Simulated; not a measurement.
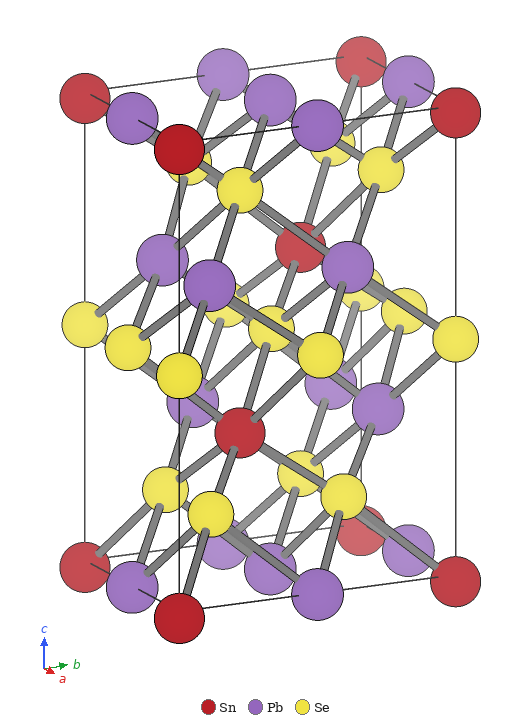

Ball-and-stick drawing of the structure, looking slightly off an axis. One conventional unit cell is framed, with atoms on its boundary repeated.

SnPb$_{3}$Se$_{4}$, space group R3m (No. 160), a = 8.763 Å, b = 8.763 Å, c = 10.767 Å, α = 90.00°, β = 90.00°, γ = 120.00°. It goes back to a structure type filled with these elements by a generator (whether the compound takes this form wasn't checked). Earlier steps of the study, as a rule a relaxation of our own, may have changed the cell and positions, so they can lie some per cent off the listed ones. The program was used for an electronic-structure calculation on it.

This one geometry was computed with an electronic-structure code (DFT, plane waves, PAW) at three levels of theory: r2SCAN, PBEsol and PBE.

Which level gives the highest pressure at this volume, and what does that say about its equilibrium volume?

Highest: PBE (0.0 GPa), which points to the largest equilibrium volume. Lowest, with the smallest volume: PBEsol (-2.7 GPa). Levels within 0.5 GPa of each other can't be told apart.

How does the band gap change with the level of theory?

PBE: a gap of 0.03 eV, direct; PBEsol: a gap of 0.03 eV, indirect; r2SCAN: a gap of 0.05 eV, direct.

Collect the results in a table.

| level | cutoff (eV) | k-mesh of the run's cell | gap (eV) | pressure (GPa) |
| --- | --- | --- | --- | --- |
| r2SCAN | 500 | 6×6×6 | 0.05 | -1.0 |
| PBEsol | 420 | 6×6×6 | 0.03 | -2.7 |
| PBE | 420 | 6×6×6 | 0.03 | 0.0 |

Gaps are taken on the k-mesh, the band path or extra points of each run.

Wall-clock times with 8 atoms in the input: PBEsol single point, 29 s; PBE single point, 29 s; r2SCAN single point, 48 s. They ran on 4 threads of AMD EPYC 9R45 (Zen 5). Launch command: `dft run input.yaml --threads 4 --pin off --max-ram 8192MiB --backend cpu --events-out ev --progress --plain --runs-dir out`. The times give a sense of scale, and aren't a controlled comparison. The hosts were shared, so the times are rough. The program was a development build.
